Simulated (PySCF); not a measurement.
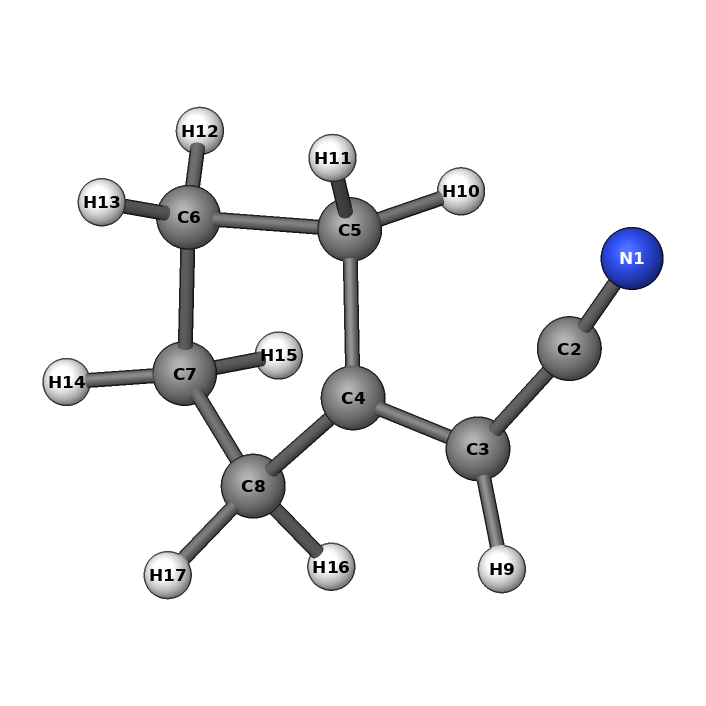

The questions are on isotropic NMR shieldings of the H atoms. Geometry: a frame of a GFN2-xTB molecular-dynamics simulation, not a minimum. Level of theory: GIAO PBE0/pcSseg-1 NMR shielding, non-relativistic, gas phase (PySCF 2.14.0).

### Which H atom is the most shielded (lowest chemical shift)?

H13 (31.46 ppm).

### Which H atom is the least shielded (highest chemical shift)?

H9 (25.51 ppm).

### How wide is the range of H shifts?

5.95 ppm.

Give the isotropic NMR shieldings of the H atoms atom by atom.

```tsv
atom	σ (ppm)
H9	25.51
H10	28.78
H11	27.94
H12	30.76
H13	31.46
H14	28.91
H15	29.94
H16	27.92
H17	27.45
```

Cost: the PBE0/pcSseg-1 NMR shielding run behind this (17 atoms in its input) took 98 s on one thread (processor not recorded).
